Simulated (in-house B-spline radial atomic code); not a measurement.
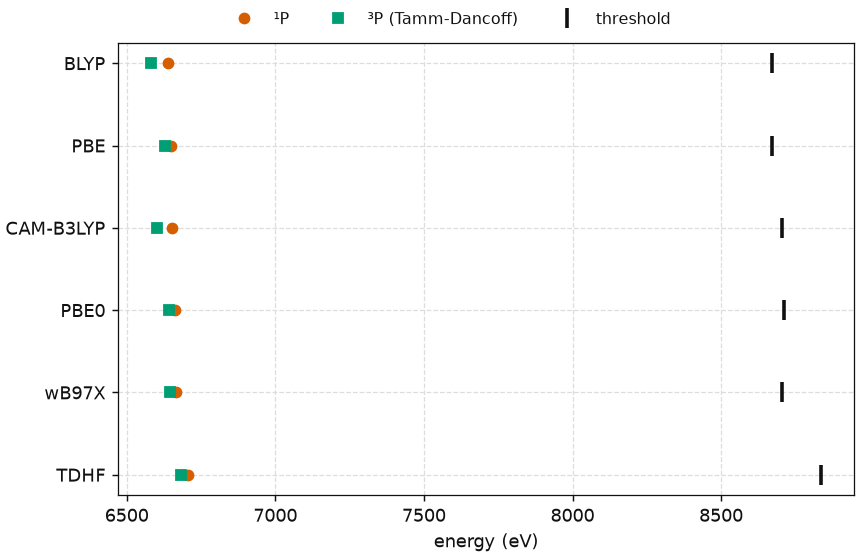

System: Fe²⁴⁺ in 1s2. All runs are linear response, scalar-relativistic (spin-free X2C), without spin-orbit coupling, computed with an in-house B-spline radial code. The plot shows the lowest ¹P (full response) and ³P (Tamm-Dancoff) excitations, 1s→2p, by BLYP, CAM-B3LYP, PBE, PBE0, TDHF and wB97X, with each method's ionisation threshold.

How do the methods compare?

Answer. The ¹P energy runs from 6638 eV (BLYP) to 6705 eV (TDHF), the ³P energy from 6583 eV (BLYP) to 6683 eV (TDHF). The gap between the two (full singlet less Tamm-Dancoff triplet) is smallest for wB97X (21.2 eV) and largest for BLYP (54.6 eV). The thresholds spread from 8670 eV to 8835 eV.

Run times: 6 timed runs behind this took 0.1 s of wall time each, on one thread of Intel Xeon 6975P-C (Granite Rapids). The hosts were shared, so the times are rough.
